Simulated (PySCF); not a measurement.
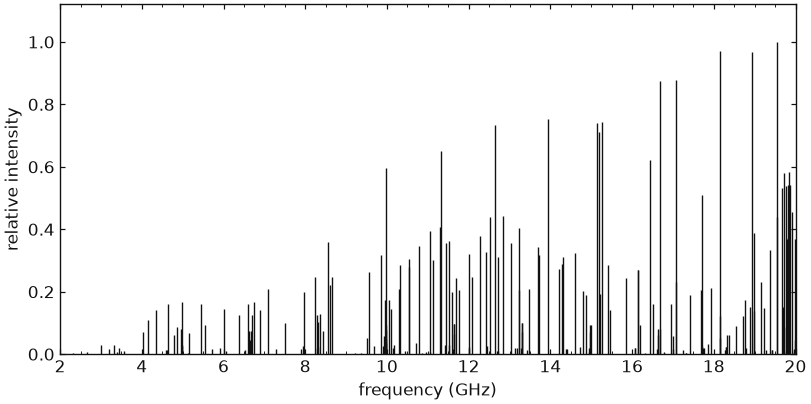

Simulated rotational absorption lines between 2 and 20 GHz at 1.5 K: rigid rotor with the equilibrium constants and dipole of one optimised conformer (PBE0-D3(BJ)/def2-SVP, PySCF 2.14.0), commonest isotopes; no centrifugal distortion, hyperfine structure, internal rotation or nuclear-spin weights; lines within 1 MHz of each other are summed.

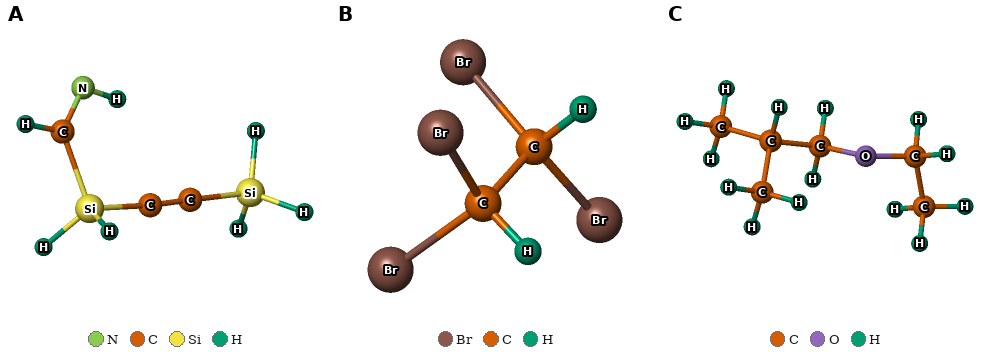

> Which molecule gives this spectrum? The candidates are drawn in the second picture.

Structure A, C₃H₇NSi₂. Rotational constants A, B, C = 4.791, 0.8930, 0.7663 GHz, |μa|, |μb|, |μc| = 0.93, 1.42, 0.00 D.

Known limits of this run: coarse grid, loose stop and no frequency check, small forces are noise and the end may be a saddle.

Run times: 3 timed runs behind this (PBE0-D3(BJ)/def2-SVP geometry optimisation; inputs of 8 to 21 atoms) took 17 s to 3.1 min of wall time each, on one thread (processor not recorded).
